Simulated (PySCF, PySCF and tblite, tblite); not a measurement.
**C₄H₆BF₂P: a path driven as rotation about a bond, and NMR exchange**

How fast is rotation about a bond in C₄H₆BF₂P (`FB(P)C1=CC[C@H]1F`), and when do the exchanging lines merge?

Programs: PySCF 2.14.0 with density-fitted response routines of our own, and tblite 0.8.0. All values are computed, except where a source is named. Atoms count from 0 throughout.

### Step 1. The molecule as given

14 atoms, charge 0, multiplicity 1; geometry from: force field or distance geometry start.

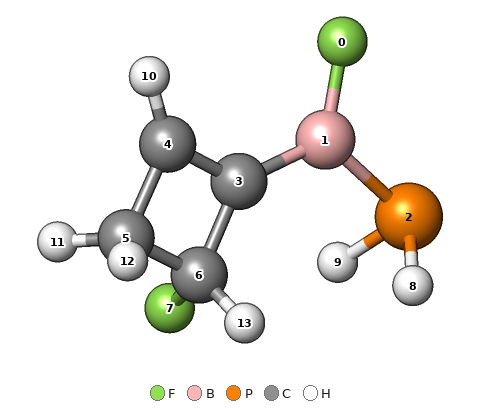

The starting geometry (fluorine green, boron pink, phosphorus orange, carbon grey, hydrogen white), atoms numbered.

### Step 2. GFN2-xTB relaxation, start minimum

Job settings and geometry (Å):

```
{"job": {"xc": "GFN2-xTB", "basis": "xTB", "kind": "relax"}, "charge": 0, "multiplicity": 1}
F     -1.666300    -1.122500     2.221200
B     -1.440500    -0.307800     1.038900
P     -2.862100     0.736300     0.305000
C     -0.013300    -0.275700     0.392500
C      1.204300    -0.896900     0.700500
C      1.845300    -0.217800    -0.473900
C      0.599900     0.413100    -0.775400
F      0.060100    -0.030800    -1.960300
H     -2.056000     1.935500     0.172200
H     -2.640500     0.282900    -1.053000
H      1.545500    -1.585000     1.456600
H      2.185300    -0.950500    -1.237500
H      2.630600     0.501900    -0.136900
H      0.606800     1.516800    -0.672100
```

Launch:

```console
$ OMP_NUM_THREADS=1 python ens_run.py task.json out
```

The driver reads the study from task.json and runs its stages one after another.

Log:

```text
step      E/eV     max force
  0    -674.44837    4.755
  1    -674.98680    1.902
  2    -675.11488    0.783
  3    -675.16225    0.814
  4    -675.20508    0.549
  5    -675.22698    0.436
  6    -675.24166    0.221
  7    -675.24524    0.196
  8    -675.24826    0.139
  9    -675.24966    0.133
 10    -675.25060    0.090
 11    -675.25129    0.064
 12    -675.25188    0.056
 13    -675.25226    0.049
 14    -675.25257    0.047
 15    -675.25301    0.057
 16    -675.25380    0.091
 17    -675.25502    0.114
 18    -675.25636    0.114
 19    -675.25744    0.084
 20    -675.25835    0.087
 21    -675.25927    0.131
 22    -675.26021    0.132
 23    -675.26095    0.087
 24    -675.26142    0.048
 25    -675.26175    0.048
 26    -675.26202    0.050
 27    -675.26220    0.037
 28    -675.26231    0.027
 29    -675.26242    0.031
 30    -675.26258    0.040
 31    -675.26275    0.036
 32    -675.26289    0.024
 33    -675.26298    0.019
 34    -675.26305    0.025
 35    -675.26312    0.026
 36    -675.26319    0.021
 37    -675.26326    0.021
 38    -675.26332    0.017
 39    -675.26335    0.017
 40    -675.26338    0.012
 41    -675.26339    0.009
 42    -675.26341    0.012
 43    -675.26343    0.013
 44    -675.26344    0.012
 45    -675.26345    0.011
 46    -675.26346    0.010
 47    -675.26348    0.012
 48    -675.26350    0.016
 49    -675.26354    0.021
 50    -675.26360    0.020
 51    -675.26365    0.016
 52    -675.26369    0.019
 53    -675.26374    0.018
 54    -675.26379    0.024
 55    -675.26387    0.028
 56    -675.26403    0.033
 57    -675.26428    0.048
 58    -675.26459    0.064
 59    -675.26507    0.068
 60    -675.26564    0.165
 61    -675.26731    0.166
 62    -675.26940    0.142
 63    -675.27116    0.437
 64    -675.26986    0.287
 65    -675.27531    0.106
 66    -675.27786    0.164
 67    -675.27959    0.287
 68    -675.28260    0.207
 69    -675.29023    0.249
 70    -675.29425    0.146
 71    -675.29237    0.477
 72    -675.29857    0.142
 73    -675.30103    0.139
 74    -675.30670    0.466
 75    -675.31328    0.130
 76    -675.31630    0.132
 77    -675.31308    0.610
 78    -675.32376    0.128
 79    -675.32674    0.129
 80    -675.33245    0.442
 81    -675.33685    0.139
 82    -675.34067    0.131
 83    -675.35172    0.497
 84    -675.35999    0.168
 85    -675.36579    0.181
 86    -675.36883    0.177
 87    -675.37279    0.145
 88    -675.37721    0.169
 89    -675.38156    0.202
 90    -675.38606    0.182
 91    -675.39334    0.168
 92    -675.39728    0.160
 93    -675.39911    0.114
 94    -675.40068    0.097
 95    -675.40230    0.118
 96    -675.40474    0.110
 97    -675.40830    0.117
 98    -675.40946    0.093
 99    -675.41077    0.073
100    -675.41157    0.058
101    -675.41216    0.054
102    -675.41257    0.064
103    -675.41289    0.053
104    -675.41310    0.045
105    -675.41322    0.031
106    -675.41331    0.025
107    -675.41341    0.025
108    -675.41353    0.024
109    -675.41367    0.022
110    -675.41381    0.025
111    -675.41393    0.021
112    -675.41403    0.023
113    -675.41415    0.023
114    -675.41427    0.027
115    -675.41440    0.029
116    -675.41454    0.027
117    -675.41466    0.020
118    -675.41476    0.022
119    -675.41483    0.016
120    -675.41488    0.012
121    -675.41491    0.013
122    -675.41495    0.012
123    -675.41497    0.011
124    -675.41498    0.012
125    -675.41500    0.011
126    -675.41501    0.008
127    -675.41501    0.006
128    -675.41502    0.005
129    -675.41502    0.005
130    -675.41503    0.006
131    -675.41504    0.007
132    -675.41504    0.006
133    -675.41505    0.006
134    -675.41506    0.008
135    -675.41508    0.010
136    -675.41510    0.010
137    -675.41513    0.012
138    -675.41516    0.017
139    -675.41521    0.020
140    -675.41527    0.020
141    -675.41533    0.019
142    -675.41537    0.014
143    -675.41539    0.010
144    -675.41540    0.010
145    -675.41542    0.011
146    -675.41543    0.010
147    -675.41544    0.007
148    -675.41545    0.004
149    -675.41545    0.004
150    -675.41545    0.003
```

Relaxing gained 0.967 eV and moved the atoms by 0.69 Å on average (rms).

### Step 3. Relaxed scan, rotation

Job settings and geometry (Å):

```
{"job": {"xc": "GFN2-xTB", "basis": "xTB", "coordinate": [["t", [0, 1, 3, 4], 0.25], ["t", [0, 1, 3, 6], 0.25], ["t", [2, 1, 3, 4], 0.25], ["t", [2, 1, 3, 6], 0.25]], "kind": "drive"}, "charge": 0, "multiplicity": 1}
F     -1.725125    -1.052913     1.870495
B     -1.385500    -0.212951     0.898848
P     -2.685867     1.018123     0.264552
C      0.076712    -0.207165     0.413098
C      1.181214    -0.948274     0.637544
C      2.030079    -0.263405    -0.388438
C      0.799530     0.646811    -0.615645
F      0.279095     0.613042    -1.886419
H     -2.356299     0.963380    -1.072983
H     -3.746477     0.136915     0.181498
H      1.401530    -1.750316     1.318213
H      2.270653    -0.874320    -1.256987
H      2.932880     0.229485    -0.030566
H      0.926898     1.701115    -0.355377
```

Log:

```text
point  coordinate     E/eV
  0    -72.600     -675.40490
  1    -57.700     -675.37761
  2    -42.800     -675.33885
  3    -27.800     -675.29666
  4    -12.600     -675.26258
  5      2.600     -675.25275
  6     17.800     -675.26918
  7     32.900     -675.30017
  8     47.800     -675.33226
  9     62.700     -675.35547
 10     77.600     -675.36595
 11     92.500     -675.36565
```

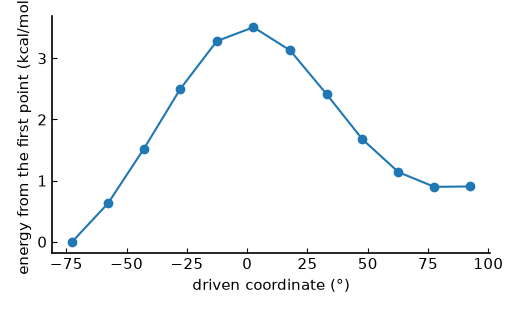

Energy along the scan.

### Step 4. Nudged elastic band, leg 1

Changed since step 3:

```diff
@@ -1,2 +1,2 @@
-{"job": {"xc": "GFN2-xTB", "basis": "xTB", "coordinate": [["t", [0, 1, 3, 4], 0.25], ["t", [0, 1, 3, 6], 0.25], ["t", [2, 1, 3, 4], 0.25], ["t", [2, 1, 3, 6], 0.25]], "kind": "drive"}, "charge": 0, "multiplicity": 1}
+{"job": {"xc": "GFN2-xTB", "basis": "xTB", "kind": "neb"}, "charge": 0, "multiplicity": 1}
 F     -1.725125    -1.052913     1.870495
```

Log:

```text
image   E - E0 / eV
  0       0.0000
  1       0.0439
  2       0.1343
  3       0.1614
  4       0.1041
  5       0.0596
  6       0.0463
```

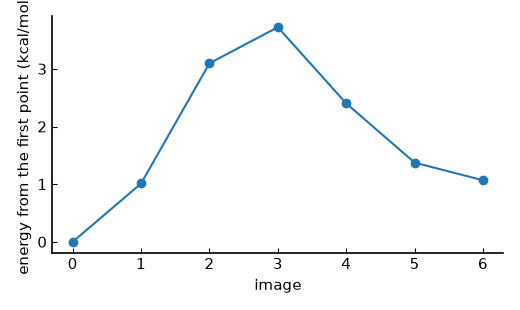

Energy along the band.

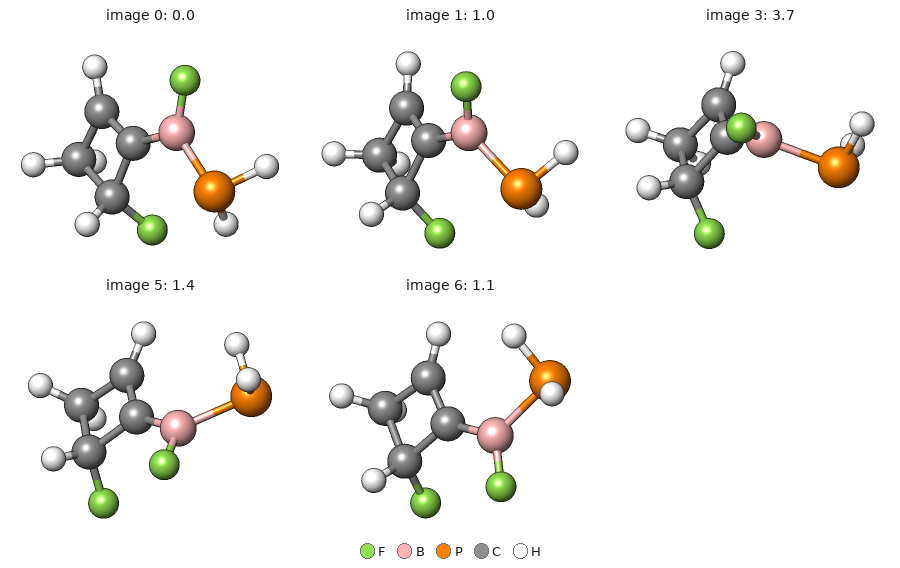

Images along the band, with energies in kcal/mol.

### Step 5. Saddle search, leg 1

Job settings and geometry (Å):

```
{"job": {"xc": "GFN2-xTB", "basis": "xTB", "kind": "saddle"}, "charge": 0, "multiplicity": 1}
F     -1.557774     0.841601     2.062335
B     -1.377995     0.333409     0.853937
P     -2.872342     0.252070    -0.325106
C      0.052147    -0.008712     0.367710
C      0.837161    -1.073414     0.152245
C      1.959187    -0.316580    -0.496237
C      1.111435     0.938463    -0.188628
F      0.735333     1.669906    -1.283922
H     -2.455904    -0.863839    -1.027336
H     -3.701699    -0.438795     0.539855
H      0.736280    -2.117107     0.388630
H      2.068561    -0.506371    -1.562863
H      2.935231    -0.354314    -0.016186
H      1.530379     1.643683     0.535565
```

Log:

```text
step      E/eV     max force
  0    -675.25404   0.0489
  1    -675.25590   0.0653
  2    -675.25511   0.1584
  3    -675.25607   0.0334
  4    -675.25574   0.0473
  5    -675.25579   0.0121
  6    -675.25579   0.0000
lowest wavenumbers (cm-1): -43.9 70.9 105.7 169.7 186.2 236.2
```

Point group C1; 1 imaginary mode, 44i cm⁻¹, carried by F0, F7, P2, C4. Steps downhill from it reached both ends.

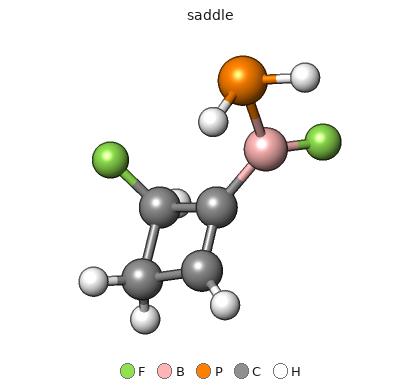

The saddle point.

### Step 6. Shieldings, start: PBE0/pcSseg-1

Job settings and geometry (Å):

```
{"job": {"kind": "nmr", "xc": "PBE0", "basis": "pcSseg-1", "pop": false}, "charge": 0, "multiplicity": 1}
F     -1.725125    -1.052913     1.870495
B     -1.385500    -0.212951     0.898848
P     -2.685867     1.018123     0.264552
C      0.076712    -0.207165     0.413098
C      1.181214    -0.948274     0.637544
C      2.030079    -0.263405    -0.388438
C      0.799530     0.646811    -0.615645
F      0.279095     0.613042    -1.886419
H     -2.356299     0.963380    -1.072983
H     -3.746477     0.136915     0.181498
H      1.401530    -1.750316     1.318213
H      2.270653    -0.874320    -1.256987
H      2.932880     0.229485    -0.030566
H      0.926898     1.701115    -0.355377
```

Log:

```text
coarse grid: 12952 points
cycle   1  E = -721.2069888833  dE =  1.099e+00  |g| = 6.319e-01  |ddm| = 3.454e+00
cycle   2  E = -721.1524004182  dE =  5.459e-02  |g| = 9.026e-01  |ddm| = 1.096e+00
cycle   3  E = -721.2765312269  dE = -1.241e-01  |g| = 7.839e-02  |ddm| = 6.639e-01
cycle   4  E = -721.2776313424  dE = -1.100e-03  |g| = 3.500e-02  |ddm| = 9.082e-02
cycle   5  E = -721.2778981097  dE = -2.668e-04  |g| = 5.347e-03  |ddm| = 3.303e-02
cycle   6  E = -721.2779027875  dE = -4.678e-06  |g| = 3.641e-03  |ddm| = 9.444e-03
cycle   7  E = -721.2779058676  dE = -3.080e-06  |g| = 9.497e-04  |ddm| = 3.681e-03
final grid: 123408 points
cycle   8  E = -721.3357258708  dE = -4.630e-05  |g| = 7.413e-03  |ddm| = 3.368e-02
cycle   9  E = -721.3357169273  dE =  8.943e-06  |g| = 1.000e-02  |ddm| = 1.604e-02
cycle  10  E = -721.3357394140  dE = -2.249e-05  |g| = 1.029e-03  |ddm| = 8.867e-03
cycle  11  E = -721.3357395797  dE = -1.658e-07  |g| = 2.855e-04  |ddm| = 9.531e-04
cycle  12  E = -721.3357395931  dE = -1.334e-08  |g| = 1.249e-04  |ddm| = 2.917e-04
cycle  13  E = -721.3357395966  dE = -3.520e-09  |g| = 3.511e-05  |ddm| = 1.258e-04
cycle  14  E = -721.3357395969  dE = -2.822e-10  |g| = 5.567e-06  |ddm| = 3.485e-05
converged SCF energy = -721.3357395969

GIAO shielding tensors (ppm)
atom      isotropic    diamagn.    paramagn.     s11        s22        s33       span
  0 F      190.887     467.568    -276.681    -16.201    105.316    483.547    499.748
  1 B       44.848     191.846    -146.997    -24.710     72.129     87.127    111.837
  2 P      559.642     967.927    -408.285    515.664    532.467    630.795    115.131
  3 C       25.855     256.705    -230.850    -86.123     25.279    138.410    224.533
  4 C       20.038     254.476    -234.438    -94.059     -6.123    160.296    254.355
  5 C      143.209     255.659    -112.451    131.793    143.233    154.600     22.806
  6 C       96.297     243.130    -146.833     61.877     82.715    144.298     82.421
  7 F      371.999     473.845    -101.846    354.871    375.191    385.935     31.064
  8 H       29.438      31.590      -2.152     23.813     28.316     36.184     12.371
  9 H       29.740      29.512       0.229     25.062     26.868     37.291     12.229
 10 H       24.265      32.496      -8.231     22.230     24.462     26.103      3.873
 11 H       28.777      29.732      -0.955     26.020     27.508     32.801      6.781
 12 H       28.667      29.291      -0.624     25.647     26.840     33.514      7.867
 13 H       26.166      29.848      -3.682     23.747     25.174     29.578      5.831
```

Wall time 16 s (1 thread of Intel Xeon 6975P-C, shared host); peak memory 0.79 GiB.

In short: HOMO -7.43 eV, LUMO -1.93 eV; dipole 2.21 D.

(Part 1 of 2 ends here.)
